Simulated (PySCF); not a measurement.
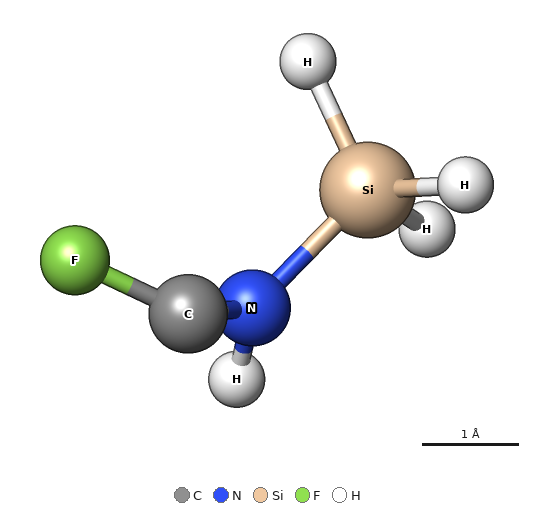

The structure (ball-and-stick view, seen at a tilt). Bond lengths as drawn: C–F 1.33 Å, C–N 1.35 Å, H–N 1.02 Å, H–Si 1.49 Å and N–Si 1.77 Å.

## EPR calculation, with input and output: CH₄FNSi

System: CH₄FNSi, multiplicity 3, SMILES F[C]N[SiH3].
Method: UKS BHandHLYP, IGLO-III on C F N Si, pcH-1 on H, non-relativistic, mean-field spin-orbit, GIAO (PySCF 2.14.0).

## What the program printed
```
UKS, coarse grid
  cycle   1  E = -484.40957753  |g| = 3.46e-01
  cycle   2  E = -484.42577170  |g| = 3.69e-01
  cycle   3  E = -484.46754310  |g| = 5.67e-02
  cycle   4  E = -484.46967218  |g| = 2.07e-02
  cycle   5  E = -484.47016217  |g| = 9.35e-03
  cycle   6  E = -484.47027017  |g| = 5.98e-03
  cycle   7  E = -484.47031168  |g| = 1.68e-03
  cycle   8  E = -484.47031704  |g| = 6.66e-04
UKS, final grid
  cycle   1  E = -484.47033041  |g| = 4.74e-04
  cycle   2  E = -484.47033055  |g| = 4.18e-04
  cycle   3  E = -484.47033063  |g| = 1.24e-04
  cycle   4  E = -484.47033066  |g| = 9.49e-05
  cycle   5  E = -484.47033067  |g| = 1.22e-05
E = -484.47033067 Eh   <S^2> = 2.0076 (exact 2.0000)
g shifts (ppm)      1          2          3
  rmc          -212       -212       -212
  gc             39        -15         18
  oz_so        -128        576        991
  total        -301        349        797
hyperfine (MHz)  atom isotope    a_iso     a_fc   dipolar eigenvalues
    0   13C     487.67     487.76    -72.82      3.27     69.54
    1   14N      17.95      17.96     -4.66     -4.05      8.72
    2  29Si     -36.92     -36.95     -5.49      2.47      3.02
    3   19F     423.55     423.28   -222.87     98.56    124.31
    4    1H      75.36      75.34     -7.86     -4.77     12.63
    5    1H       5.68       5.68     -1.94     -1.59      3.53
    6    1H      -0.42      -0.42     -2.43     -1.96      4.39
    7    1H       5.75       5.75     -1.59     -1.38      2.97
zero-field splitting (cm-1)  D = 3.0445  E = 0.1601  (spin-spin 0.5772, spin-orbit 2.5353)
```

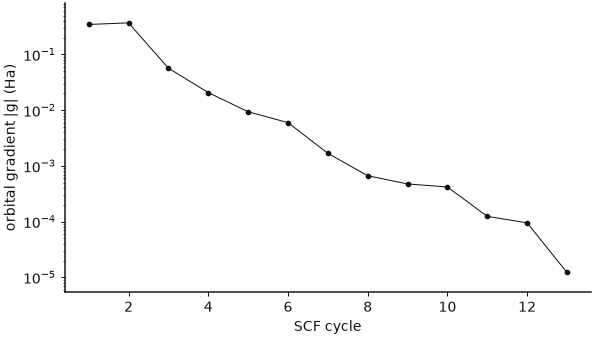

Convergence of the self-consistent field: orbital gradient |g| against the SCF cycle. All cycles printed in the log are drawn one after another.

This output came from the following input.

## The input
```
{"job": {"kind": "epr", "xc": "BHandHLYP"}, "charge": 0, "multiplicity": 3}
C     -1.587528     0.085428     0.725678
N     -0.630736    -0.497851    -0.029903
Si     1.041965     0.069906    -0.099117
F     -2.419120     1.032236     0.296614
H     -0.885076    -1.347935    -0.538743
H      1.136242     1.397827    -0.773836
H      1.601614     0.186564     1.277350
H      1.788824    -0.954829    -0.885996
```

The first line tells a small driver script what to run in PySCF; the rest is the geometry in Å.

Run as:
```bash
OMP_NUM_THREADS=1 python <driver script> task.json out
```

## Results in brief

- outcome: converged
- total energy: −484.470331 hartree
- ⟨S²⟩: 2.008
- isotropic g: 2.0026
- hardware: 1 CPU thread, shared host
- wall time: 53 s
- peak memory: 0.57 GiB

Hardware: one thread of Arm Neoverse N1. The machine was shared with other jobs.
